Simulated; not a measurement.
# A two-dimensional sheet of SnO₂ of the 1H type: a line through a two-coordinate scan

How does the energy of a two-dimensional sheet of SnO₂ of the 1H type (3 atoms in the cell) vary with thickness: height of O2 above O3, all heights scaled alike, at lattice constant a of the sheet (both vectors scaled alike) = 3.008 Å?

Method: DFT PBE+D3(BJ), scalar-relativistic, plane waves, PAW.

20 further runs of the same task are left out: 20 set aside as unsound or not needed.

## Step 1: The starting structure

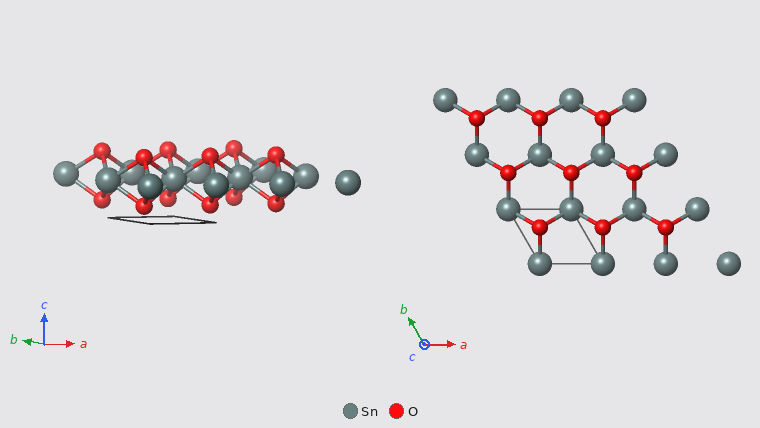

Start, viewed from the side (left, normal up) and from above (right); tin teal, oxygen red; 3×3 surface cells (two deep in side views), with atoms on the cell's edges repeated; the outline under the slab is one cell, and the vacuum is left out.

Structure file:

```cif
data_structure
_symmetry_space_group_name_H-M 'P-6m2'
_symmetry_Int_Tables_number 187
_cell_length_a 3.0080
_cell_length_b 3.0080
_cell_length_c 32.0000
_cell_angle_alpha 90.000
_cell_angle_beta 90.000
_cell_angle_gamma 120.000
_cell_volume 250.75
loop_
_atom_site_label
_atom_site_type_symbol
_atom_site_symmetry_multiplicity
_atom_site_Wyckoff_symbol
_atom_site_fract_x
_atom_site_fract_y
_atom_site_fract_z
_atom_site_occupancy
Sn1 Sn 1 b 0.00000 0.00000 0.50000 1
O1 O 2 h 0.33333 0.66667 0.53445 1
```

This is the geometry of the first run shown, built on a cell relaxed beforehand with the same method.

## Step 2: Plan of the line

Atoms count from 1 in the order of the input.

The lattice constant and the thickness of a sheet are varied, nothing relaxed.

The axes are (1) lattice constant a of the sheet (both vectors scaled alike): 7 values from 2.843 to 3.337 Å; (2) thickness: height of O2 above O3, all heights scaled alike: 7 values from 2.205 to 2.717 Å.

Nothing else is relaxed. Points are written as (first, second).

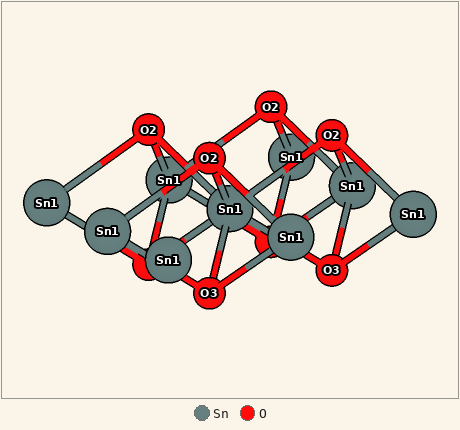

The geometry at (3.008 Å, 2.205 Å).

## Step 3: Point (3.008 Å, 2.205 Å)

The sheet is isolated along c: the input cuts the Coulomb interaction between periodic copies.

input.yaml reads:

```yaml
crystal:
  lattice:
    - [3.008, 0.0, 0.0]
    - [-1.504, 2.6050044146, 0.0]
    - [0.0, 0.0, 32.0]
  atoms:
    - { symbol: Sn, position: [0.0, 0.0, 0.5] }
    - { symbol: O, position: [0.3333333333, 0.6666666667, 0.534453125] }
    - { symbol: O, position: [0.3333333333, 0.6666666667, 0.465546875] }
  periodic: [true, true, false]
basis:
  ecutwfc: 420
kpoints:
  mp_grid: { grid: [12, 12, 1] }
hamiltonian:
  xc: pbe
  pseudopotentials: { kind: paw, paw: { folder: soft_1 } }
  dispersion: d3bj
scf:
  occupations: { method: gaussian, width: 0.02 }
output:
  forces: true
  stress: true
  eigenvalues: true
```

Launch:

```
dft run input.yaml --threads 1 --pin off --max-ram 3072MiB --backend cpu --events-out ev --progress --plain --runs-dir out
```

The program printed, cut to the lines that bear on the results:

```text
Warning: RAYON_NUM_THREADS=1 ignored (pool sized by the plan → 1); use --threads N
[...]
Pseudopotentials: kind: paw
Pseudopotential: Sn, paw, valence charge 14, recommended cutoff 420 eV (normal), <dir>
Pseudopotential: O, paw, valence charge 6, recommended cutoff 420 eV (normal), <dir>
Functional definition: PBE
[...]
Crystal: 3 atoms, lattice volume = 250.747 Å³
Basis set: ecut = 420 eV, 4739 PW (Γ), exchange–correlation on 48×48×432 points (8 copies of the dense FFT grid, shifted against one another)
Bands: 17, of which v1, the nominal top of the filled ones, is band 13 counted from 1 (12 counted from 0)
Symmetry: 12 space group operations
Space group: P-6m2 (ITA 187), of the structure as read, at distance tolerance 6.3e-5 Å
k-points: 19 of 144 (time reversal used)
[...]
SCF iter   1: F=—  HF=-7160.294168 eV  |F-HF|=—  |Δ(HF+E_count)|=         —  Δρ=6.64e-2  dr2=1.17e1  ethr=3.10e-3  ⟨swp⟩=13.1  Hψ=3095  notcnv=0
[...]
SCF iter   7: F=-7156.921793 eV  HF=-7156.921793 eV  |F-HF|=2.81e-7  |Δ(HF+E_count)|=   4.39e-6  Δρ=3.77e-6  dr2=1.88e-8  ethr=3.85e-10  ⟨swp⟩=17.8  Hψ=2794  notcnv=0
[...]
SCF converged after 7 iterations
Free energy (F): -7156.921793 eV
[...]
E sigma→0 (E₀):  -7156.921793 eV
Fermi energy:    -7.820233 eV
[...]
--- Forces (eV/Å), atoms counted from 1 ---
  atom   1  Sn     0.00000000    -0.00000000     0.00000000
  atom   2  O      0.00000000     0.00000000     4.13118402
  atom   3  O      0.00000000     0.00000000    -4.13118402
[...]
--- 2D stress c σ (N/m, compression-positive) ---
       10.114593       0.000000       0.000000
        0.000000      10.114593       0.000000
        0.000000       0.000000       0.000000
  P = ½ c Tr σ = 10.1146 N/m
--- Band table (eV; the first three rows and the last of 19) ---
  k-point 0: bands = ["-29.3257", "-29.1208", "-29.1208", "-28.6917", "-28.6917", "-27.7291", "-25.4403", "-13.3934", "-10.1160", "-10.1160", "-9.3477", "-9.3477", "-8.6730", "-7.7445", "-2.0164", "-0.3930", "-0.0764"]
[...]
  ° read free of the cell's end (the report's vacuum.weakly_bound_levels)
```

It took 9.4 s on 1 thread of Arm Neoverse V1, shared host; peak memory 0.41 GiB.

This gives gap on the mesh 0.15 eV (a mesh can miss band crossings, so it may be none).

## Step 4: Grid point (3.008 Å, 2.290 Å)

Changes to input.yaml since step 3:

```diff
@@ -7,4 +7,4 @@
     - { symbol: Sn, position: [0.0, 0.0, 0.5] }
-    - { symbol: O, position: [0.3333333333, 0.6666666667, 0.534453125] }
-    - { symbol: O, position: [0.3333333333, 0.6666666667, 0.465546875] }
+    - { symbol: O, position: [0.3333333333, 0.6666666667, 0.53578125] }
+    - { symbol: O, position: [0.3333333333, 0.6666666667, 0.46421875] }
   periodic: [true, true, false]
```

Launch:

```
dft run input.yaml --threads 1 --pin off --max-ram 3072MiB --backend cpu --events-out ev --progress --plain --runs-dir out
```

The program printed, cut to the lines that bear on the results:

```text
Warning: RAYON_NUM_THREADS=1 ignored (pool sized by the plan → 1); use --threads N
[...]
[... 4 set-up lines as earlier in the session ...]
[...]
Crystal: 3 atoms, lattice volume = 250.747 Å³
Basis set: ecut = 420 eV, 4739 PW (Γ), exchange–correlation on 48×48×432 points (8 copies of the dense FFT grid, shifted against one another)
Bands: 17, of which v1, the nominal top of the filled ones, is band 13 counted from 1 (12 counted from 0)
[... 2 set-up lines as earlier in the session ...]
k-points: 19 of 144 (time reversal used)
[...]
SCF iter   1: F=—  HF=-7160.396627 eV  |F-HF|=—  |Δ(HF+E_count)|=         —  Δρ=6.43e-2  dr2=1.13e1  ethr=3.10e-3  ⟨swp⟩=13.1  Hψ=3077  notcnv=0
[...]
SCF iter   8: F=-7157.207347 eV  HF=-7157.207347 eV  |F-HF|=5.80e-8  |Δ(HF+E_count)|=   7.60e-8  Δρ=4.13e-6  dr2=2.63e-8  ethr=3.85e-10  ⟨swp⟩=15.4  Hψ=2598  notcnv=0
[...]
SCF converged after 8 iterations
Free energy (F): -7157.207347 eV
[...]
E sigma→0 (E₀):  -7157.207347 eV
Fermi energy:    -7.929007 eV
[...]
--- Forces (eV/Å), atoms counted from 1 ---
  atom   1  Sn     0.00000000    -0.00000000     0.00000000
  atom   2  O      0.00000000     0.00000000     2.62822290
  atom   3  O      0.00000000     0.00000000    -2.62822290
[...]
--- 2D stress c σ (N/m, compression-positive) ---
        8.680472       0.000000       0.000000
        0.000000       8.680472       0.000000
        0.000000       0.000000       0.000000
  P = ½ c Tr σ = 8.6805 N/m
--- Band table (eV; the first three rows and the last of 19) ---
  k-point 0: bands = ["-29.2459", "-29.1639", "-29.1639", "-28.7425", "-28.7425", "-27.6453", "-25.5125", "-13.6840", "-10.0111", "-10.0111", "-9.3485", "-9.3485", "-8.9540", "-7.6835", "-2.1102", "-0.3669", "-0.0793"]
[...]
  ° read free of the cell's end (the report's vacuum.weakly_bound_levels)
```

Run time: 11 s. Hardware: 1 thread of Arm Neoverse V1, shared host; peak memory 0.42 GiB.

Read from this run: gap on the mesh 0.49 eV (a mesh can miss band crossings, so it may be none).

## Step 5: Point (3.008 Å, 2.375 Å)

Changes to input.yaml since step 4:

```diff
@@ -7,4 +7,4 @@
     - { symbol: Sn, position: [0.0, 0.0, 0.5] }
-    - { symbol: O, position: [0.3333333333, 0.6666666667, 0.53578125] }
-    - { symbol: O, position: [0.3333333333, 0.6666666667, 0.46421875] }
+    - { symbol: O, position: [0.3333333333, 0.6666666667, 0.537109375] }
+    - { symbol: O, position: [0.3333333333, 0.6666666667, 0.462890625] }
   periodic: [true, true, false]
```

Launch:

```
dft run input.yaml --threads 1 --pin off --max-ram 3072MiB --backend cpu --events-out ev --progress --plain --runs-dir out
```

The program printed:

```text
[... 33 lines left out ...]
SCF 1 converged in 8 iterations: F = -7157.374772 eV  dr2 = 7.20e-8
SCF converged after 8 iterations
Free energy (F): -7157.374772 eV
Harris-Foulkes:  -7157.374772 eV  (|F-HF|=4.39e-8)
Internal energy: -7157.374772 eV  (E = F + TS)
E sigma→0 (E₀):  -7157.374772 eV
Fermi energy:    -8.030102 eV
--- Per-component energies (eV) ---
  E_band       = -529.098268
  E_kinetic    = 509.267747
  E_local      = -55505.498984  (includes V_loc(G=0)·N_el)
  E_nonlocal   = 250.531864
  E_hartree    = 27447.158534
  E_xc         = -268.984270
  E_vxc        = -263.247693  (∫ρ·V_xc dr)
  E_paw        = -4698.102768  (= ΣΔE_a)
  E_vpaw       = -414.479447  (= ΣTr[D̂ρ^β])
  E_aug_tail   = 0.001834  (compensation charges beyond the density's cutoff)
  E_ewald      = 25108.648078
  E_disp       = -0.396807  (pairwise vdW)
  E_smearing   = -0.000000  (= −TS)
  E_closure    = 0.000000  (closes the sum)
  Σ components = -7157.374772   (vs F -7157.374772, Δ=0.00e0)
--- Forces (eV/Å), atoms counted from 1 ---
  atom   1  Sn     0.00000000    -0.00000000     0.00000000
  atom   2  O     -0.00000000     0.00000000     1.34452555
  atom   3  O      0.00000000     0.00000000    -1.34452555
  max |Σ_I F_I| component: 2.22e-16 eV/Å
--- 2D stress c σ (N/m, compression-positive) ---
        7.455834       0.000000       0.000000
        0.000000       7.455834       0.000000
        0.000000       0.000000       0.000000
  P = ½ c Tr σ = 7.4558 N/m
--- Band table (eV; the first three rows and the last of 19) ---
  k-point 0: bands = ["-29.2192", "-29.2192", "-29.2145", "-28.8010", "-28.8010", "-27.5347", "-25.5624", "-13.9803", "-9.9106", "-9.9106", "-9.3373", "-9.3373", "-9.2069", "-7.6443", "-2.2060", "-0.3471", "-0.0872"]
  k-point 1: bands = ["-29.3191", "-29.1905", "-29.1228", "-28.8707", "-28.8067", "-27.4315", "-25.4417", "-14.0163", "-10.3686", "-10.0181", "-9.6230", "-9.3473", "-9.1605", "-7.1711", "-1.8581", "-0.2134", "0.0722"]
  k-point 2: bands = ["-29.4435", "-29.1113", "-29.0414", "-29.0171", "-28.8224", "-27.1394", "-25.1279", "-14.1742", "-11.1621", "-10.3063", "-10.3045", "-9.3740", "-9.0342", "-6.3005", "-1.0090 (-1.0090°)", "0.1243", "0.5497"]
  k-point 18: bands = ["-29.6168", "-29.5400", "-29.0124", "-28.9871", "-28.7311", "-25.2767", "-23.7482", "-15.1940", "-14.0362", "-12.0203", "-11.6482", "-10.5267", "-8.4162", "-3.2747", "-2.8236", "2.4082", "2.7667"]
  ° read free of the cell's end (the report's vacuum.weakly_bound_levels)
```

Wall time 11 s (1 thread of Arm Neoverse V1, shared host); peak memory 0.41 GiB.

Read from this run: gap on the mesh 0.77 eV; ionisation potential 8.42 eV; electron affinity 7.64 eV.

## Step 6: Point (3.008 Å, 2.461 Å)

Changes to input.yaml since step 5:

```diff
@@ -7,4 +7,4 @@
     - { symbol: Sn, position: [0.0, 0.0, 0.5] }
-    - { symbol: O, position: [0.3333333333, 0.6666666667, 0.537109375] }
-    - { symbol: O, position: [0.3333333333, 0.6666666667, 0.462890625] }
+    - { symbol: O, position: [0.3333333333, 0.6666666667, 0.538453125] }
+    - { symbol: O, position: [0.3333333333, 0.6666666667, 0.461546875] }
   periodic: [true, true, false]
```

Launch:

```
dft run input.yaml --threads 1 --pin off --max-ram 3072MiB --backend cpu --events-out ev --progress --plain --runs-dir out
```

The program printed:

```text
[... 34 lines left out ...]
SCF 1 converged in 9 iterations: F = -7157.441273 eV  dr2 = 6.93e-10
SCF converged after 9 iterations
Free energy (F): -7157.441273 eV
Harris-Foulkes:  -7157.441273 eV  (|F-HF|=1.00e-11)
Internal energy: -7157.441273 eV  (E = F + TS)
E sigma→0 (E₀):  -7157.441273 eV
Fermi energy:    -8.126790 eV
--- Per-component energies (eV) ---
  E_band       = -529.609855
  E_kinetic    = 507.237424
  E_local      = -55286.204225  (includes V_loc(G=0)·N_el)
  E_nonlocal   = 250.091586
  E_hartree    = 27337.848892
  E_xc         = -268.605304
  E_vxc        = -262.718380  (∫ρ·V_xc dr)
  E_paw        = -4697.485564  (= ΣΔE_a)
  E_vpaw       = -413.717168  (= ΣTr[D̂ρ^β])
  E_aug_tail   = 0.001768  (compensation charges beyond the density's cutoff)
  E_ewald      = 25000.068910
  E_disp       = -0.394760  (pairwise vdW)
  E_smearing   = -0.000000  (= −TS)
  E_closure    = 0.000000  (closes the sum)
  Σ components = -7157.441273   (vs F -7157.441273, Δ=0.00e0)
--- Forces (eV/Å), atoms counted from 1 ---
  atom   1  Sn    -0.00000000    -0.00000000     0.00000000
  atom   2  O      0.00000000     0.00000000     0.23033518
  atom   3  O      0.00000000     0.00000000    -0.23033518
  max |Σ_I F_I| component: 7.40e-17 eV/Å
--- 2D stress c σ (N/m, compression-positive) ---
        6.420836       0.000000       0.000000
        0.000000       6.420836       0.000000
        0.000000       0.000000       0.000000
  P = ½ c Tr σ = 6.4208 N/m
--- Band table (eV; the first three rows and the last of 19) ---
  k-point 0: bands = ["-29.2844", "-29.2844", "-29.2205", "-28.8660", "-28.8660", "-27.4015", "-25.5921", "-14.2814", "-9.8111", "-9.8111", "-9.4385", "-9.3148", "-9.3148", "-7.6255", "-2.3034", "-0.3293", "-0.0913"]
  k-point 1: bands = ["-29.3472", "-29.2564", "-29.1647", "-28.9303", "-28.8714", "-27.3011", "-25.4785", "-14.3035", "-10.2539", "-9.9126", "-9.6113", "-9.3825", "-9.3272", "-7.1851", "-1.9506", "-0.1961", "0.0655"]
  k-point 2: bands = ["-29.4555", "-29.1792", "-29.0891", "-29.0726", "-28.8863", "-27.0165", "-25.1816", "-14.4063", "-11.0464", "-10.2947", "-10.1836", "-9.3605", "-9.2566", "-6.3804", "-1.0880 (-1.0880°)", "0.1155", "0.5342"]
  k-point 18: bands = ["-29.5871", "-29.5553", "-29.0693", "-29.0655", "-28.8051", "-25.2378", "-23.8672", "-15.0191", "-13.8586", "-11.9850", "-11.6782", "-10.5626", "-8.6283", "-3.6707", "-3.2601", "1.7604", "2.6810"]
  ° read free of the cell's end (the report's vacuum.weakly_bound_levels)
```

Run time: 11 s. Hardware: 1 thread of Arm Neoverse V1, shared host; peak memory 0.41 GiB.

This gives gap on the mesh 1.00 eV; ionisation potential 8.63 eV; electron affinity 7.63 eV.

## Step 7: The run at (3.008 Å, 2.546 Å)

Changes to input.yaml since step 6:

```diff
@@ -7,4 +7,4 @@
     - { symbol: Sn, position: [0.0, 0.0, 0.5] }
-    - { symbol: O, position: [0.3333333333, 0.6666666667, 0.538453125] }
-    - { symbol: O, position: [0.3333333333, 0.6666666667, 0.461546875] }
+    - { symbol: O, position: [0.3333333333, 0.6666666667, 0.53978125] }
+    - { symbol: O, position: [0.3333333333, 0.6666666667, 0.46021875] }
   periodic: [true, true, false]
@@ -24 +24,5 @@
   eigenvalues: true
+  write_density: true
+  write_potential: true
+  elf: true
+  volumetric_format: npy
```

Launch:

```
dft run input.yaml --threads 1 --pin off --max-ram 3072MiB --backend cpu --events-out ev --progress --plain --runs-dir out
```

The program printed:

```text
[... 34 lines left out ...]
SCF 1 converged in 9 iterations: F = -7157.419559 eV  dr2 = 1.12e-9
WARN: The output density's exchange-correlation potential varies sharply where the density is thin. Do not read a vacuum level from v_tot or v_xc, or from such a field of the output density. On a cell that repeats whose density bears no net charge and no dipole along the vacuum's axis use v_es (v_loc + v_h of the components); under efield.dipole_correction with no amplitude use v_es + v_field, which holds any external_charges[].barrier, or the levels of the report's work_function block, which leave it out; under a non-zero efield.amplitude the vacuum is tilted and has no level; on a cell that repeats and bears such a dipole with no correction it is tilted too, and efield.dipole_correction with no amplitude gives each side of its ramp a level where efield: is served; in a cell that repeats whose density bears a net charge (total_charge, or a fill off its count) it is curved and has none; of a slab under crystal.periodic whose density bears no net charge use v_es, which has a level on each side, short of where the two are joined; of another it falls or rises all the way out and has none; of a slab beside external_charges read slab_vacuum_level instead, which it has where they leave it neutral. The grid or the basis barely resolves most such structure, and the values can differ between equally converged runs; as a rule a tighter scf.convergence.dr2_threshold does not remove it. Where the density itself ripples (under the LDA too) a higher basis.ecutwfc lessens it. The files hold the spikes' plane waves up to the density's cutoff. Files: v_tot_of_output_density and the like, and their columns of v_z.tsv (output.write_potential); v_xc_of_output_density and the like, and their columns of v_comp_z.tsv (output.write_potential_components). Measured: with its Gaussian average of σ = 0.25 Å subtracted twice, the exchange-correlation potential is over 0.1 eV at 6 of the grid points where the equally averaged density (valence and model cores) is under 1e-3 e/Å³, and 0.100 eV at the most among them, at an averaged density of 4.4e-7 e/Å³. The input density's (outcome.potential() and, of a run that writes arrays, v_tot and v_xc) is over 0.1 eV, so measured, at 2 points of its own thin density, 0.109 eV at the most. See output.write_potential in the manual, Limitations
SCF converged after 9 iterations
Free energy (F): -7157.419559 eV
Harris-Foulkes:  -7157.419559 eV  (|F-HF|=3.43e-10)
Internal energy: -7157.419559 eV  (E = F + TS)
E sigma→0 (E₀):  -7157.419559 eV
Fermi energy:    -8.217366 eV
--- Per-component energies (eV) ---
  E_band       = -530.049325
  E_kinetic    = 505.336767
  E_local      = -55067.804643  (includes V_loc(G=0)·N_el)
  E_nonlocal   = 249.719602
  E_hartree    = 27228.942786
  E_xc         = -268.227187
  E_vxc        = -262.190373  (∫ρ·V_xc dr)
  E_paw        = -4696.907638  (= ΣΔE_a)
  E_vpaw       = -413.000255  (= ΣTr[D̂ρ^β])
  E_aug_tail   = 0.001718  (compensation charges beyond the density's cutoff)
  E_ewald      = 24891.911738
  E_disp       = -0.392702  (pairwise vdW)
  E_smearing   = -0.000000  (= −TS)
  E_closure    = 0.000000  (closes the sum)
  Σ components = -7157.419559   (vs F -7157.419559, Δ=0.00e0)
--- Forces (eV/Å), atoms counted from 1 ---
  atom   1  Sn     0.00000000    -0.00000000     0.00000000
  atom   2  O     -0.00000000     0.00000000    -0.71801632
  atom   3  O      0.00000000     0.00000000     0.71801632
  max |Σ_I F_I| component: 2.22e-16 eV/Å
--- 2D stress c σ (N/m, compression-positive) ---
        5.589236       0.000000       0.000000
        0.000000       5.589236       0.000000
        0.000000       0.000000       0.000000
  P = ½ c Tr σ = 5.5892 N/m
--- Band table (eV; the first three rows and the last of 19) ---
  k-point 0: bands = ["-29.3555", "-29.3555", "-29.2526", "-28.9344", "-28.9344", "-27.2547", "-25.6022", "-14.5761", "-9.7130", "-9.7130", "-9.6460", "-9.2819", "-9.2819", "-7.6250", "-2.3992", "-0.3147", "-0.0947"]
  k-point 1: bands = ["-29.3981", "-29.3281", "-29.2146", "-28.9933", "-28.9395", "-27.1582", "-25.4957", "-14.5850", "-10.1429", "-9.8090", "-9.6539", "-9.5146", "-9.2966", "-7.2151", "-2.0439", "-0.1819", "0.0597"]
  k-point 2: bands = ["-29.4892", "-29.2525", "-29.1399", "-29.1345", "-28.9536", "-26.8840", "-25.2158", "-14.6386", "-10.9312", "-10.2768", "-10.0655", "-9.4475", "-9.3360", "-6.4745", "-1.1744 (-1.1744°)", "0.0921", "0.5199"]
  k-point 18: bands = ["-29.5778", "-29.5727", "-29.1477", "-29.1300", "-28.8815", "-25.1931", "-23.9661", "-14.8505", "-13.6871", "-11.9374", "-11.7078", "-10.5836", "-8.8100", "-4.0461", "-3.6802", "1.1021", "2.5595"]
  ° read free of the cell's end (the report's vacuum.weakly_bound_levels)
```

Run time: 15 s. Hardware: 1 thread of Arm Neoverse V1, shared host; peak memory 0.42 GiB.

Read from this run: gap on the mesh 1.18 eV; ionisation potential 8.81 eV; electron affinity 7.62 eV.

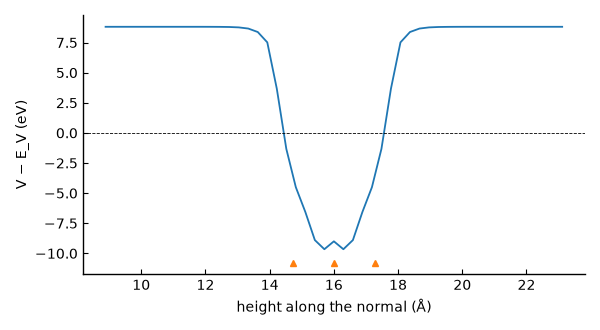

Plane-averaged electrostatic potential energy of an electron across the slab, counted from the valence-band top; triangles mark the atomic planes. The flat parts are the vacuum levels.

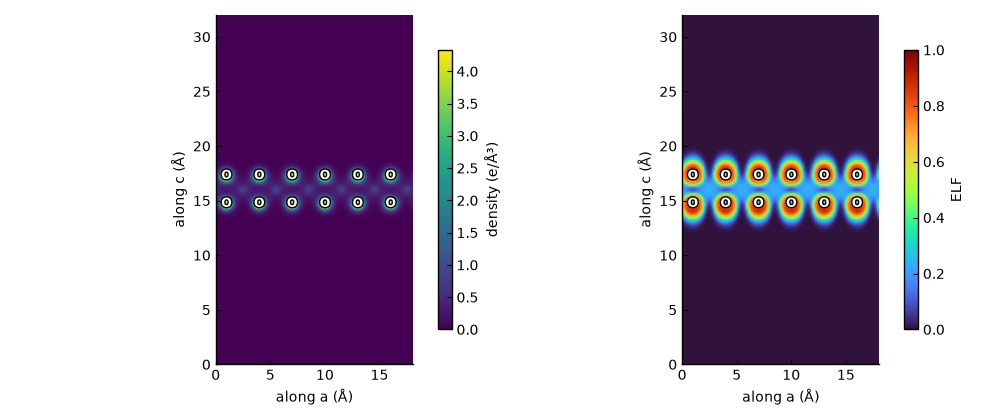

Density (left) and ELF (right) in a lattice plane of the grid's cell (edges 3.01 and 32.00 Å, at 0.667 of the third edge), which holds O. Only atoms in the plane are labelled; the density scale stops at 4.33 e/Å³. Both are smooth fields of the valence electrons: close to the nuclei they are not physical.

The highest ELF values outside the cores: 0.88 beside O, off the lines to its neighbours, 0.5 Å from O.

(Part 1 of 2 ends here.)
